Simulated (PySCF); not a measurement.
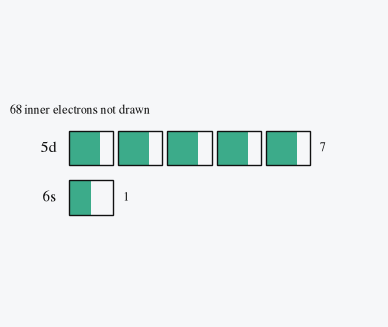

Figure 1. The outer shells of the nominal configuration: a box for each of the 2l + 1 orbitals, shaded by the share of the shell that is filled, with the electron count at the right.

**Atomic calculation, with input and output: Pt²⁺**

System: Pt²⁺, configuration 1s2 2s2 2p6 3s2 3p6 3d10 4s2 4p6 4d10 4f14 5s2 5p6 5d7 6s1, multiplicity 5.
Method: unrestricted HF, aug-cc-pVTZ-PP with ECP60, scalar-relativistic core potential (PySCF).

Log (extracts):
```
damping factor = 0
level_shift factor = 0
DIIS = <class 'pyscf.scf.diis.CDIIS'>
diis_start_cycle = 1
diis_space = 10
diis_damp = 0
SCF conv_tol = 1e-09
SCF conv_tol_grad = None
number electrons alpha = 10  beta = 6
cycle= 1 E= -117.526935946983  delta_E= -0.0082  |g|= 0.0353  |ddm|= 0.0459
cycle= 2 E= -117.527243220389  delta_E= -0.000307  |g|= 0.00744  |ddm|= 0.00967
cycle= 3 E= -117.527259732959  delta_E= -1.65e-05  |g|= 0.000662  |ddm|= 0.00335
cycle= 4 E= -117.527260013178  delta_E= -2.8e-07  |g|= 0.00022  |ddm|= 0.000611
cycle= 5 E= -117.527260041954  delta_E= -2.88e-08  |g|= 2.66e-05  |ddm|= 0.000224
cycle= 6 E= -117.527260042327  delta_E= -3.73e-10  |g|= 2.32e-06  |ddm|= 2.26e-05
converged SCF energy = -117.527260042327  <S^2> = 6.0042987  2S+1 = 5.0017192
```

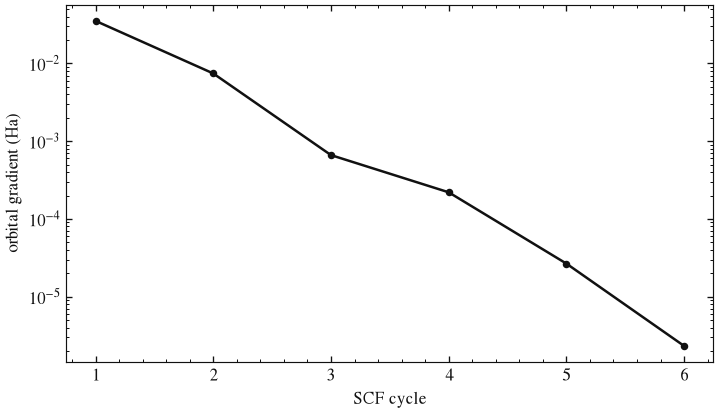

Figure 2. Convergence: orbital gradient against the SCF cycle. The residual falls at every step. It goes from 0.035 to 2.3×10⁻⁶ in 6 steps.

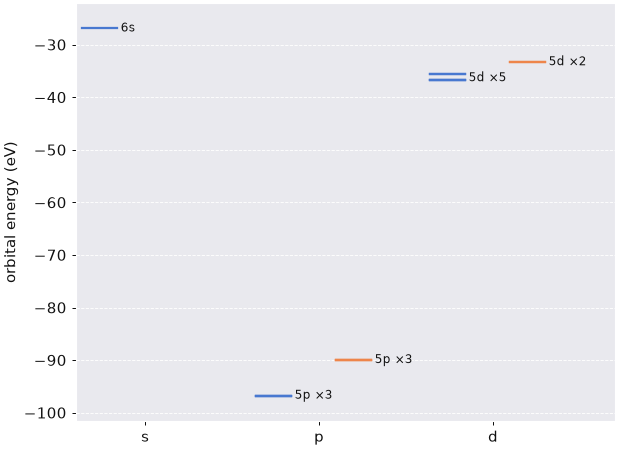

Figure 3. Orbital energies of the mean field, from the top down to −96.8 eV, by angular momentum, α spin at the left of each column and β at the right; ×n counts the orbitals under one label. The highest filled orbital is 6s α at −26.9 eV, the lowest empty one d β at −17.2 eV.

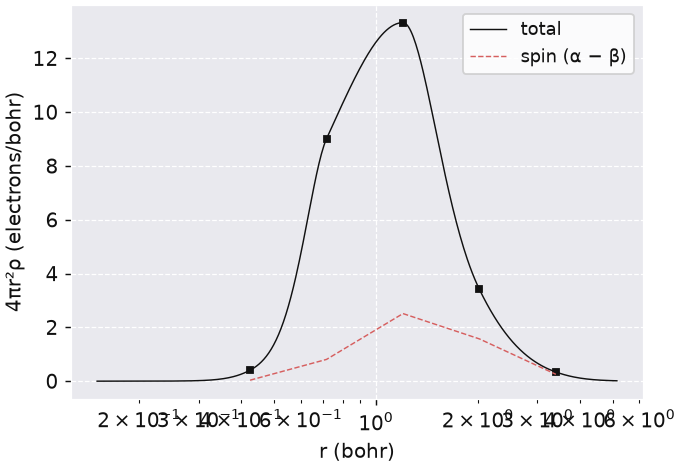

Figure 4. Spherically averaged radial density 4πr²ρ of the mean field (valence electrons alone, under a core potential) and its spin part; markers are the stored points, which are sparse, and the line is a monotone interpolation between them. The largest stored value is 13.3 electrons/bohr at r = 1.2 bohr. Root-mean-square radii of the shells: 5s 1.03, 5p 1.18, 5d 1.63, 6s 2.64 bohr.

Input file:
```python
from pyscf import gto, scf, dft, mp, cc
mol = gto.M(atom="Pt 0 0 0", charge=2, spin=4, symmetry="D2h",
            basis="aug-cc-pVTZ-PP",
            ecp="aug-cc-pVTZ-PP")
mf = scf.UHF(mol)
mf.irrep_nelec = {'Ag': (4, 2), 'B1g': (1, 1), 'B2g': (1, 0), 'B3g': (1, 0), 'B1u': (1, 1), 'B2u': (1, 1), 'B3u': (1, 1)}
mf.kernel()
```

The script is an equivalent of what the driver set up; the driver started from orbitals of its own, so the log can be shorter than this script's would be, and it computed the properties (radii, ⟨L²⟩, response) afterwards. It held the occupations shell by shell, which the script's counts by irreducible representation don't always enforce.

Key numbers:

- outcome: converged
- total energy (valence electrons, under a core potential): −117.527260 hartree
- ⟨S²⟩: 6.004
- ⟨L²⟩: 12.05
- SCF iterations: 6
- hardware: 1 CPU thread, shared host
- CPU time: 2.5 s (integrals apart)

Notes:

This is not the ground configuration of the species.
